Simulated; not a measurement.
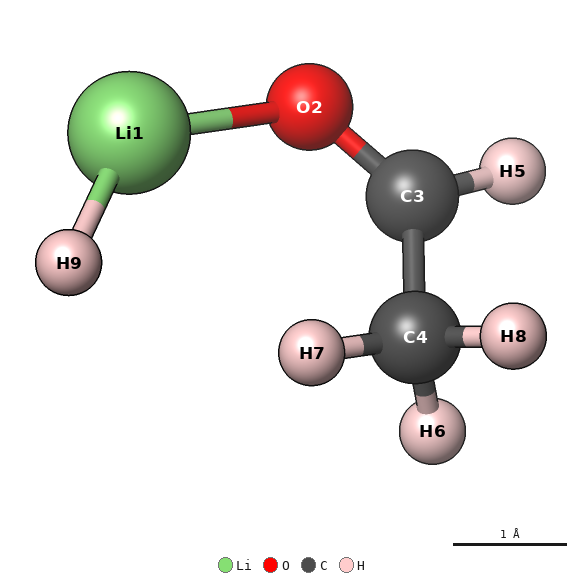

The atoms are numbered. The computed structure is the end point of a PBE0-D4/def2-TZVP optimisation. No frequency run is at hand to confirm it as a minimum.

Estimate the angles O2–Li1–H9, Li1–O2–C3, O2–C3–C4, O2–C3–H5, C4–C3–H5, C3–C4–H7, C3–C4–H6.

```
    angle  degrees
O2–Li1–H9    133.8
Li1–O2–C3    123.6
 O2–C3–C4    125.0
 O2–C3–H5    118.1
 C4–C3–H5    116.8
 C3–C4–H7    111.6
 C3–C4–H6    108.6
```

Cost: the PBE0-D4/def2-TZVP run behind this (9 atoms in its input) took 28 s (wall time) on 2 threads of Arm Neoverse V1. The host was shared, so the time is rough. The program was a development build.
